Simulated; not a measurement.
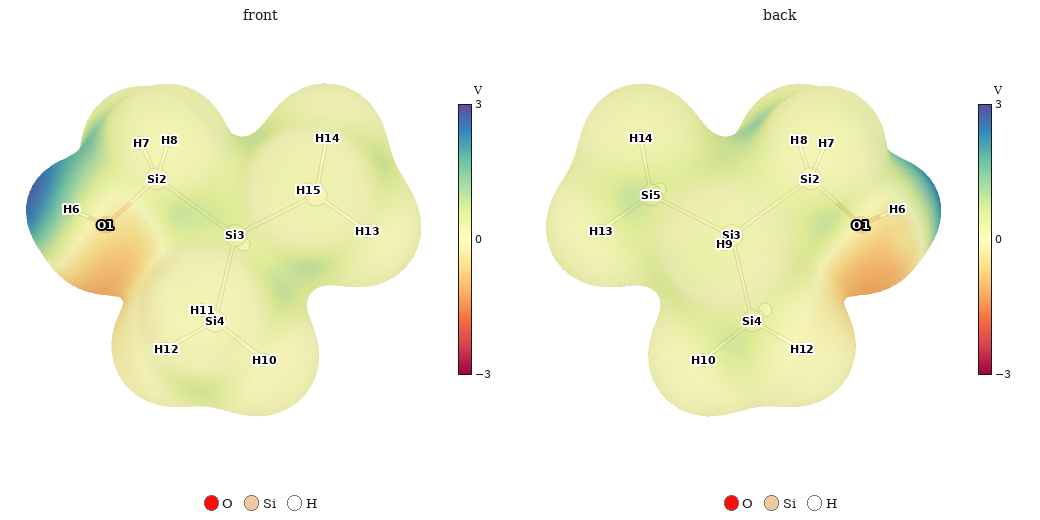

*H10OSi4 (SMILES O[SiH2][SiH]([SiH3])[SiH3]). The molecular electrostatic potential painted on the density surface at 0.002 e/bohr³, seen from the front and from behind; the colour scale runs from red (negative) to blue (positive).*

Geometry: r2SCAN-D4/def2-SVP.

All numbers below come from isolated molecule in a Gaussian basis; Kohn-Sham density functional theory, functional PBE0.

Input file:

```
crystal:
  periodic: [false, false, false]
  atoms:
    - {symbol: O, position_ang: [-0.825327, -1.423754, 0.772324]}
    - {symbol: Si, position_ang: [-1.615539, -0.685055, -0.509828]}
    - {symbol: Si, position_ang: [0.115729, -0.053112, -1.959182]}
    - {symbol: Si, position_ang: [2.032355, -0.022330, -0.603440]}
    - {symbol: Si, position_ang: [-0.301413, 2.088238, -2.818845]}
    - {symbol: H, position_ang: [-1.365604, -1.691371, 1.525794]}
    - {symbol: H, position_ang: [-2.606811, -1.603723, -1.158118]}
    - {symbol: H, position_ang: [-2.374903, 0.525580, -0.050905]}
    - {symbol: H, position_ang: [0.279598, -1.037517, -3.078030]}
    - {symbol: H, position_ang: [3.207805, 0.510706, -1.361261]}
    - {symbol: H, position_ang: [1.781173, 0.874945, 0.564863]}
    - {symbol: H, position_ang: [2.358224, -1.394621, -0.115427]}
    - {symbol: H, position_ang: [0.797693, 2.521560, -3.735187]}
    - {symbol: H, position_ang: [-1.593189, 2.124608, -3.572244]}
    - {symbol: H, position_ang: [-0.388551, 3.056765, -1.682604]}
basis:
  gaussian:
    orbitals: def2-SVPD
output:
  forces: true
  orbitals: {seedname: orbitals}
hamiltonian:
  xc: pbe0
```

Command:

```sh
dft run input.yaml --threads 2 --pin off --max-ram 5220MiB --events-out events.jsonl --progress --plain --runs-dir runs
```

Which sites attract a positive test charge, and which a negative one?

Answer. A positive charge is drawn to the negative regions and a negative charge to the positive ones. The most negative region (about −1.1 V) lies over O1, the most positive (about +2.6 V) over H6. O1 is a likely acceptor of a hydrogen bond.

Timing: the run behind this (15 atoms in its input) took 8.4 s of wall time on 2 threads of Intel Xeon Platinum 8375C (Ice Lake). The host was shared, and the program was a development build.
